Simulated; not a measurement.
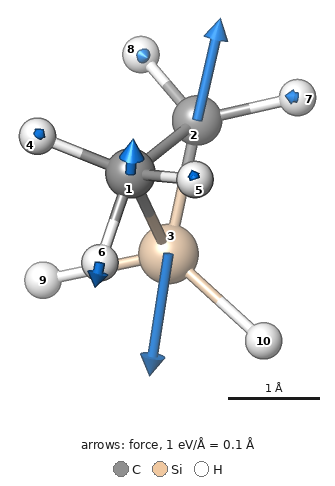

Starting geometry of C$_{2}$H$_{7}$Si (charge +1) with the computed forces as blue arrows. A ball-and-stick model, seen from a free direction.

All numbers below come from RKS PBE-D4/def2-SVP. (force threshold 0.03 eV/Å; at most 250 steps)

Question: Is this structure relaxed? If not, where do the atoms go?

Answer: It isn't relaxed: the largest force vector, on Si3, is 14.35 eV/Å. The final displacements follow the starting forces only in part (cosine between the two patterns 0.40). The largest moves after the best rigid fit, 0.39 Å, are those of H9 and H10. Largest moves by element: H 0.39 Å, Si 0.26 Å, C 0.16 Å. Some distances before and after: C1–Si3 1.868 → 2.206 Å, C2–Si3 1.532 → 1.827 Å, C1–H6 1.060 → 1.169 Å, C1–C2 1.666 → 1.560 Å. Among the angles between lasting bonds that change: Si3–C1–H6 75.4° → 60.7°, C1–Si3–C2 57.7° → 44.3°, C2–C1–H6 126.4° → 115.5°. After 4 accepted moves (5 points after the start) the energy has fallen by 2.630 eV. Largest force component: 8.9 eV/Å at the start, 0.019 eV/Å at the end. The line search rejected the trial step at point 3 of the run, counted from 0.

Run time: the run behind this (10 atoms in its input) took 8 s (wall time) on 2 threads of Arm Neoverse V1. The command was `dft run in.yaml --threads 2 --pin off --events-out ev --progress --plain --max-ram 4352MiB`. The host was shared with other jobs. The program was a development build.
